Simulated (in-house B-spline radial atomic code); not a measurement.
A free Cf atom; electrons: [Rn] 5f10 7s2 (high spin). It is put inside a hard spherical wall of varying radius. Level of theory: scalar-relativistic (spin-free one-electron X2C) Hartree-Fock, spin-polarised, average of configuration, Fermi nucleus, hard spherical wall, basis-set limit. Computed with an in-house B-spline radial code. Wanted, and plotted below: the energy of other fillings against the starting one at the same radius, on a scale that is linear within ±10 eV and logarithmic beyond.

Against 5f10 7s2: 4f14 5d10 5f10 6s2 6p5 6f1 7s2 lies 29.8 eV above it at 9.65 bohr and never crosses it, ending at 255.1 eV at 1.34 bohr; 4f14 5d10 5f10 6s2 6p5 7s2 7d1 lies 28.8 eV above it at 9.65 bohr and never crosses it, ending at 717.5 eV at 1.34 bohr. At the tightest wall the lowest of the fillings run is 5f10 7s2; others weren't tried.

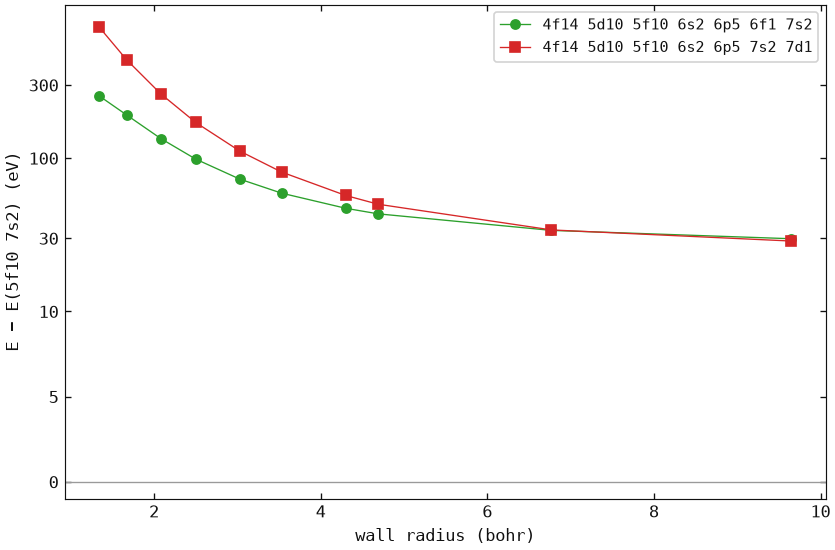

Cost: 30 timed runs behind this needed 0.49 to 0.82 s of wall time each (median 0.69 s), on one thread (processor not recorded).
